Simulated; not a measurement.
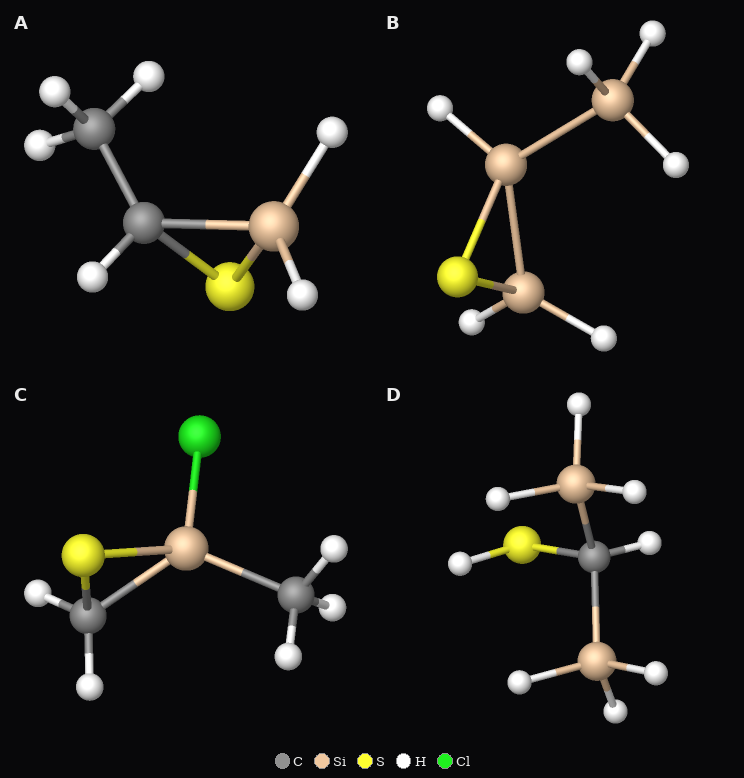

Simulated data, not a measurement (program: the program).

Which panel belongs to which SMILES?
(1) [SiH3]C([SiH3])S
(2) C[Si@@]1(Cl)CS1
(3) [SiH3][Si@H]1[SiH2]S1
(4) C[C@@H]1[SiH2]S1

A is (4), B is (3), C is (2), D is (1).

Run times: 4 timed runs behind this (inputs of 10 to 12 atoms) needed 21 to 49 s of wall time each, on 2 to 4 threads of Arm Neoverse V1. The hosts were shared, and the program was a development build.
